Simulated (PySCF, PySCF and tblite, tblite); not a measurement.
# C8H9BrO: conformers and averaged spectra

Which conformers does C8H9BrO (`C=C(C(C)=O)[C@H](Br)C#CC`) populate, and what do their averaged NMR parameters look like?

Programs: PySCF 2.14.0 with density-fitted response routines of our own, and tblite 0.8.0. All values are computed, except where a source is named. Atoms count from 0 throughout.

## 1. The molecule as given

19 atoms, charge 0, multiplicity 1; geometry from: MMFF94s geometry.

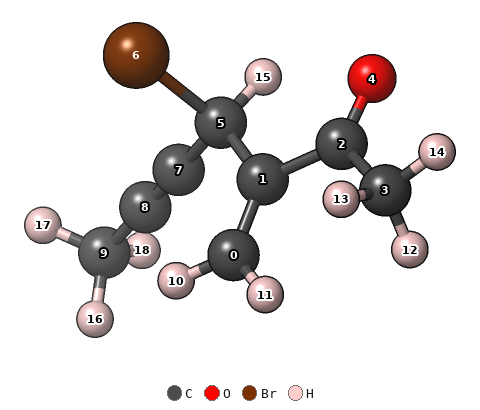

The starting geometry (carbon dark grey, oxygen red, bromine brown, hydrogen pink), atoms numbered.

## 2. GFN2-xTB relaxation, conformer 1

The job: settings as JSON, then the geometry in Å.

```
{"job": {"xc": "GFN2-xTB", "basis": "xTB", "kind": "relax"}, "charge": 0, "multiplicity": 1}
C     -0.862500     1.207500     0.195300
C     -0.892100    -0.125400     0.044400
C     -2.060600    -0.817900    -0.570300
C     -3.312700    -0.012600    -0.902600
O     -2.020500    -2.018700    -0.823400
C      0.228900    -1.060600     0.457000
Br    -0.041600    -1.504500     2.350000
C      1.578600    -0.461500     0.296400
C      2.674300     0.002600     0.153900
C      4.002500     0.574600    -0.007900
H     -0.024300     1.712400     0.649200
H     -1.685100     1.856100    -0.114600
H     -3.112600     0.691400    -1.689200
H     -3.672100     0.493600    -0.003800
H     -4.102000    -0.694500    -1.227400
H      0.206500    -2.015900    -0.057100
H      3.955900     1.666200    -0.120900
H      4.632900     0.347600     0.855900
H      4.496700     0.169000    -0.894300
```

Launch:

```sh
> OMP_NUM_THREADS=1 python ens_run.py task.json out
```

The driver reads the study from task.json and runs its stages one after another.

The log of the run:

```text
step      E/eV     max force
  0    -809.93139    1.748
  1    -809.96466    2.324
  2    -810.00149    1.465
  3    -810.01503    1.096
  4    -810.02933    0.228
  5    -810.03849    0.279
  6    -810.04359    0.257
  7    -810.04676    0.177
  8    -810.04970    0.149
  9    -810.05228    0.139
 10    -810.05390    0.114
 11    -810.05551    0.133
 12    -810.05695    0.090
 13    -810.05779    0.068
 14    -810.05824    0.041
 15    -810.05865    0.059
 16    -810.05904    0.063
 17    -810.05931    0.040
 18    -810.05948    0.034
 19    -810.05948    0.034
 20    -810.05956    0.029
 21    -810.05973    0.065
 22    -810.05974    0.119
 23    -810.05983    0.048
 24    -810.05991    0.043
 25    -810.06004    0.068
 26    -810.06021    0.044
 27    -810.06032    0.029
 28    -810.06049    0.045
 29    -810.06066    0.064
 30    -810.06080    0.045
 31    -810.06092    0.029
 32    -810.06106    0.043
 33    -810.06123    0.060
 34    -810.06139    0.050
 35    -810.06152    0.030
 36    -810.06165    0.034
 37    -810.06181    0.059
 38    -810.06199    0.065
 39    -810.06214    0.036
 40    -810.06225    0.023
 41    -810.06234    0.031
 42    -810.06243    0.042
 43    -810.06253    0.036
 44    -810.06265    0.029
 45    -810.06279    0.038
 46    -810.06292    0.041
 47    -810.06302    0.027
 48    -810.06307    0.019
 49    -810.06312    0.020
 50    -810.06317    0.033
 51    -810.06325    0.034
 52    -810.06333    0.020
 53    -810.06340    0.019
 54    -810.06347    0.028
 55    -810.06352    0.032
 56    -810.06358    0.021
 57    -810.06362    0.016
 58    -810.06366    0.017
 59    -810.06369    0.025
 60    -810.06374    0.022
 61    -810.06379    0.024
 62    -810.06386    0.026
 63    -810.06394    0.027
 64    -810.06401    0.031
 65    -810.06407    0.021
 66    -810.06411    0.012
 67    -810.06415    0.015
 68    -810.06418    0.018
 69    -810.06421    0.015
 70    -810.06423    0.008
 71    -810.06423    0.008
 72    -810.06424    0.008
 73    -810.06425    0.011
 74    -810.06427    0.012
 75    -810.06428    0.010
 76    -810.06430    0.014
 77    -810.06431    0.009
 78    -810.06433    0.009
 79    -810.06434    0.009
 80    -810.06435    0.011
 81    -810.06437    0.014
 82    -810.06439    0.012
 83    -810.06442    0.013
 84    -810.06444    0.011
 85    -810.06447    0.015
 86    -810.06450    0.020
 87    -810.06454    0.042
 88    -810.06458    0.025
 89    -810.06462    0.025
 90    -810.06468    0.020
 91    -810.06472    0.018
 92    -810.06478    0.017
 93    -810.06481    0.014
 94    -810.06483    0.012
 95    -810.06485    0.014
 96    -810.06488    0.013
 97    -810.06490    0.009
 98    -810.06491    0.009
 99    -810.06493    0.010
100    -810.06494    0.009
101    -810.06495    0.007
102    -810.06496    0.006
103    -810.06496    0.006
104    -810.06497    0.006
105    -810.06498    0.005
106    -810.06498    0.005
107    -810.06499    0.007
108    -810.06500    0.009
109    -810.06500    0.006
110    -810.06501    0.005
111    -810.06501    0.005
112    -810.06502    0.007
113    -810.06502    0.007
114    -810.06502    0.004
115    -810.06503    0.004
116    -810.06503    0.006
117    -810.06504    0.011
118    -810.06506    0.014
119    -810.06507    0.013
120    -810.06508    0.009
121    -810.06510    0.010
122    -810.06512    0.011
123    -810.06514    0.012
124    -810.06516    0.012
125    -810.06518    0.011
126    -810.06520    0.013
127    -810.06523    0.014
128    -810.06526    0.018
129    -810.06531    0.018
130    -810.06536    0.018
131    -810.06543    0.019
132    -810.06550    0.016
133    -810.06556    0.013
134    -810.06560    0.013
135    -810.06564    0.016
136    -810.06567    0.015
137    -810.06570    0.013
138    -810.06572    0.010
139    -810.06573    0.009
140    -810.06574    0.008
141    -810.06576    0.008
142    -810.06576    0.007
143    -810.06577    0.005
144    -810.06577    0.005
145    -810.06578    0.007
146    -810.06579    0.009
147    -810.06581    0.012
148    -810.06582    0.012
149    -810.06584    0.012
150    -810.06586    0.031
151    -810.06588    0.029
152    -810.06590    0.013
153    -810.06594    0.022
154    -810.06597    0.025
155    -810.06602    0.020
156    -810.06606    0.025
157    -810.06610    0.014
158    -810.06613    0.014
159    -810.06616    0.014
160    -810.06618    0.012
161    -810.06620    0.018
162    -810.06622    0.020
163    -810.06624    0.015
164    -810.06626    0.011
165    -810.06628    0.009
166    -810.06628    0.008
167    -810.06629    0.005
168    -810.06630    0.005
169    -810.06630    0.007
170    -810.06630    0.006
171    -810.06630    0.003
```

Relaxing gained 0.135 eV and moved the atoms by 0.22 Å on average (rms).

GFN2-xTB relaxation, conformer 2:

The job: settings as JSON, then the geometry in Å.

```
{"job": {"xc": "GFN2-xTB", "basis": "xTB", "kind": "relax"}, "charge": 0, "multiplicity": 1}
C     -1.943000    -1.489200    -1.470600
C     -1.136900    -0.858500    -0.612500
C     -1.528100     0.520900    -0.221100
C     -1.618700     0.887400     1.228000
O     -1.823300     1.341400    -1.091300
C      0.161700    -1.436900    -0.125100
Br    -0.108300    -2.286400     1.611300
C      1.255100    -0.443400    -0.043700
C      2.139300     0.359600     0.008700
C      3.201900     1.355800     0.077300
H     -1.735700    -2.482000    -1.848900
H     -2.863600    -1.015400    -1.833700
H     -2.137900     0.093400     1.801800
H     -2.200500     1.796200     1.346000
H     -0.623400     1.061200     1.646500
H      0.480100    -2.259200    -0.760500
H      4.142600     0.950000    -0.315800
H      2.949300     2.237700    -0.515600
H      3.379600     1.676600     1.111600
```

The log of the run:

```text
step      E/eV     max force
  0    -809.87121    1.979
  1    -809.87928    2.956
  2    -809.94846    1.024
  3    -809.95431    1.301
  4    -809.97254    0.351
  5    -809.98253    0.307
  6    -809.98890    0.357
  7    -809.99311    0.183
  8    -809.99664    0.193
  9    -810.00075    0.179
 10    -810.00419    0.160
 11    -810.00646    0.170
 12    -810.00909    0.171
 13    -810.01153    0.131
 14    -810.01329    0.110
 15    -810.01477    0.099
 16    -810.01656    0.149
 17    -810.01853    0.152
 18    -810.02022    0.107
 19    -810.02141    0.065
 20    -810.02228    0.076
 21    -810.02308    0.092
 22    -810.02380    0.075
 23    -810.02432    0.059
 24    -810.02475    0.045
 25    -810.02519    0.076
 26    -810.02567    0.081
 27    -810.02618    0.057
 28    -810.02670    0.046
 29    -810.02723    0.055
 30    -810.02772    0.070
 31    -810.02815    0.067
 32    -810.02854    0.056
 33    -810.02899    0.067
 34    -810.02950    0.073
 35    -810.03007    0.070
 36    -810.03071    0.085
 37    -810.03154    0.092
 38    -810.03267    0.107
 39    -810.03395    0.098
 40    -810.03500    0.064
 41    -810.03577    0.072
 42    -810.03652    0.075
 43    -810.03744    0.102
 44    -810.03841    0.088
 45    -810.03920    0.066
 46    -810.03977    0.063
 47    -810.04030    0.067
 48    -810.04078    0.113
 49    -810.04117    0.062
 50    -810.04162    0.047
 51    -810.04200    0.040
 52    -810.04200    0.040
 53    -810.04209    0.037
 54    -810.04229    0.127
 55    -810.04242    0.064
 56    -810.04252    0.053
 57    -810.04266    0.035
 58    -810.04284    0.040
 59    -810.04292    0.031
 60    -810.04302    0.028
 61    -810.04313    0.031
 62    -810.04323    0.026
 63    -810.04333    0.025
 64    -810.04344    0.024
 65    -810.04356    0.026
 66    -810.04368    0.028
 67    -810.04378    0.023
 68    -810.04387    0.020
 69    -810.04396    0.027
 70    -810.04408    0.031
 71    -810.04423    0.032
 72    -810.04441    0.041
 73    -810.04458    0.044
 74    -810.04476    0.044
 75    -810.04497    0.036
 76    -810.04520    0.034
 77    -810.04542    0.038
 78    -810.04561    0.035
 79    -810.04578    0.031
 80    -810.04595    0.034
 81    -810.04613    0.029
 82    -810.04632    0.036
 83    -810.04651    0.037
 84    -810.04666    0.029
 85    -810.04676    0.021
 86    -810.04683    0.018
 87    -810.04688    0.014
 88    -810.04691    0.011
 89    -810.04694    0.011
 90    -810.04696    0.011
 91    -810.04698    0.011
 92    -810.04700    0.011
 93    -810.04702    0.012
 94    -810.04704    0.015
 95    -810.04706    0.015
 96    -810.04709    0.010
 97    -810.04711    0.011
 98    -810.04713    0.014
 99    -810.04717    0.019
100    -810.04722    0.026
101    -810.04728    0.025
102    -810.04734    0.023
103    -810.04741    0.027
104    -810.04748    0.024
105    -810.04754    0.025
106    -810.04759    0.020
107    -810.04763    0.013
108    -810.04766    0.013
109    -810.04770    0.016
110    -810.04774    0.018
111    -810.04778    0.015
112    -810.04781    0.010
113    -810.04782    0.011
114    -810.04783    0.014
115    -810.04785    0.009
116    -810.04786    0.009
117    -810.04787    0.027
118    -810.04787    0.015
119    -810.04788    0.009
120    -810.04789    0.005
121    -810.04789    0.009
122    -810.04790    0.007
123    -810.04790    0.005
124    -810.04790    0.004
```

Relaxing gained 0.177 eV and moved the atoms by 0.23 Å on average (rms).

## 3. Shieldings, conformer 1: KT2/pcSseg-1 in chloroform

The job: settings as JSON, then the geometry in Å.

```
{"job": {"xc": "KT2", "basis": "pcSseg-1", "solvent": "chloroform", "kind": "nmr", "pop": true}, "charge": 0, "multiplicity": 1}
C     -0.779399     1.220243    -0.034486
C     -0.869335    -0.103906    -0.118548
C     -2.057305    -0.825790    -0.667482
C     -3.358336    -0.070468    -0.682884
O     -1.959114    -1.960000    -1.074450
C      0.240911    -1.007229     0.331450
Br    -0.131339    -1.465142     2.268408
C      1.558240    -0.449715     0.227257
C      2.662170     0.020438     0.194745
C      3.992909     0.572652     0.115433
H      0.109505     1.689174     0.355464
H     -1.567468     1.875986    -0.358450
H     -3.312096     0.719550    -1.429986
H     -3.549212     0.379105     0.288263
H     -4.165090    -0.751039    -0.942317
H      0.167711    -1.974669    -0.173384
H      3.943492     1.647577    -0.056024
H      4.521789     0.386007     1.049572
H      4.542164     0.106478    -0.701870
```

The log of the run:

```text
coarse grid: 76200 points
cycle   1  E = -2975.4557357136  dE =  8.390e-02  |g| = 1.070e+00  |ddm| = 4.660e+00
cycle   2  E = -2973.2620688599  dE =  2.194e+00  |g| = 2.648e+00  |ddm| = 4.535e+00
cycle   3  E = -2975.4527748379  dE = -2.191e+00  |g| = 8.750e-01  |ddm| = 4.410e+00
cycle   4  E = -2975.6339124008  dE = -1.811e-01  |g| = 2.901e-01  |ddm| = 1.081e+00
cycle   5  E = -2975.6326213185  dE =  1.291e-03  |g| = 2.845e-01  |ddm| = 5.598e-01
cycle   6  E = -2975.6542444375  dE = -2.162e-02  |g| = 8.118e-02  |ddm| = 3.257e-01
cycle   7  E = -2975.6554273363  dE = -1.183e-03  |g| = 4.450e-02  |ddm| = 1.215e-01
cycle   8  E = -2975.6558470218  dE = -4.197e-04  |g| = 1.632e-02  |ddm| = 5.092e-02
cycle   9  E = -2975.6559058674  dE = -5.885e-05  |g| = 7.112e-03  |ddm| = 2.147e-02
cycle  10  E = -2975.6559164689  dE = -1.060e-05  |g| = 1.520e-03  |ddm| = 8.127e-03
cycle  11  E = -2975.6559169947  dE = -5.257e-07  |g| = 4.422e-04  |ddm| = 2.317e-03
final grid: 162296 points
cycle  12  E = -2975.6558983296  dE =  9.794e-08  |g| = 8.394e-04  |ddm| = 4.067e-03
cycle  13  E = -2975.6558977403  dE =  5.893e-07  |g| = 1.709e-03  |ddm| = 3.285e-03
cycle  14  E = -2975.6558985140  dE = -7.738e-07  |g| = 2.578e-04  |ddm| = 2.183e-03
cycle  15  E = -2975.6558985288  dE = -1.474e-08  |g| = 4.006e-05  |ddm| = 2.916e-04
cycle  16  E = -2975.6558985290  dE = -2.638e-10  |g| = 8.149e-06  |ddm| = 3.951e-05
converged SCF energy = -2975.6558985290

GIAO shielding tensors (ppm)
atom      isotropic    diamagn.    paramagn.     s11        s22        s33       span
  0 C       58.129     255.548    -197.419    -43.551     49.445    168.492    212.043
  1 C       36.754     267.151    -230.396    -58.712     35.523    133.453    192.165
  2 C       -4.794     246.459    -251.253    -82.354    -29.357     97.327    179.681
  3 C      157.356     254.087     -96.730    136.401    146.054    189.613     53.212
  4 O     -245.185     403.759    -648.945   -748.980   -326.361    339.785   1088.765
  5 C      135.678     251.664    -115.987    111.168    132.905    162.960     51.793
  6 Br    1641.280    3128.417   -1487.138    863.455   1128.678   2931.706   2068.251
  7 C      107.098     257.460    -150.362     17.522     31.274    272.498    254.976
  8 C       89.914     268.158    -178.244     21.403     27.745    220.593    199.190
  9 C      179.932     258.249     -78.317    171.418    172.138    196.240     24.823
 10 H       24.586      33.163      -8.578     20.180     23.891     29.686      9.506
 11 H       25.120      32.516      -7.396     22.909     24.611     27.841      4.932
 12 H       28.599      29.244      -0.645     24.633     28.440     32.725      8.091
 13 H       28.971      29.995      -1.024     25.588     29.442     31.882      6.294
 14 H       29.525      26.010       3.514     26.217     27.694     34.664      8.447
 15 H       25.260      31.544      -6.284     20.180     23.826     31.774     11.594
 16 H       29.219      31.759      -2.540     23.779     27.871     36.007     12.228
 17 H       29.166      26.811       2.355     24.132     27.640     35.727     11.595
 18 H       29.255      27.802       1.454     23.968     27.342     36.456     12.488
```

Run time: 47 s. Hardware: 1 thread of INTEL XEON PLATINUM 8581C at 2.10GHz, shared host; peak memory 1.2 GiB.

This run: HOMO -6.18 eV, LUMO -2.87 eV; dipole 5.06 D.

Orbitals, density, ELF and potential are computed afterwards from the orbital file.

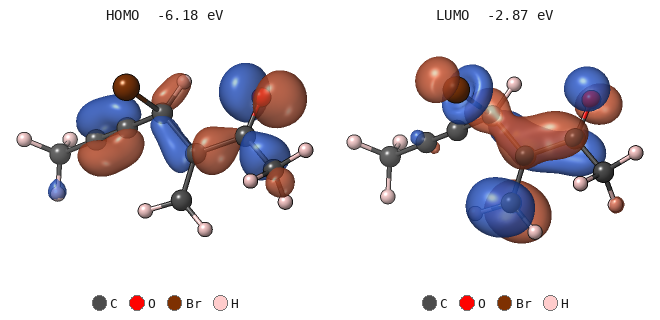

KT2/pcSseg-1 orbitals near the gap, drawn at the value that encloses 70 % of each; the two colours are the two signs.

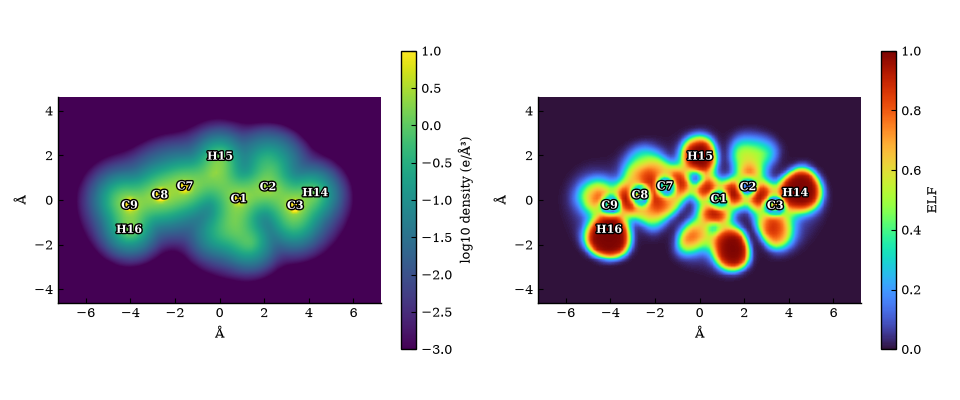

Density (left) and ELF (right) in a plane through or near 9 of the atoms.

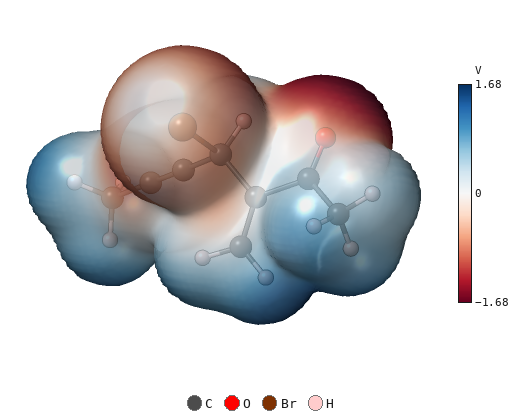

The potential that a unit positive charge feels on the 0.002 e/bohr³ surface, from -1.68 V near O4 to 1.44 V near H11.

(Continued in part 2 of 3.)

Hardware for the timed runs behind this: one thread of Intel Xeon Platinum 8581C. The machines were shared with other jobs.
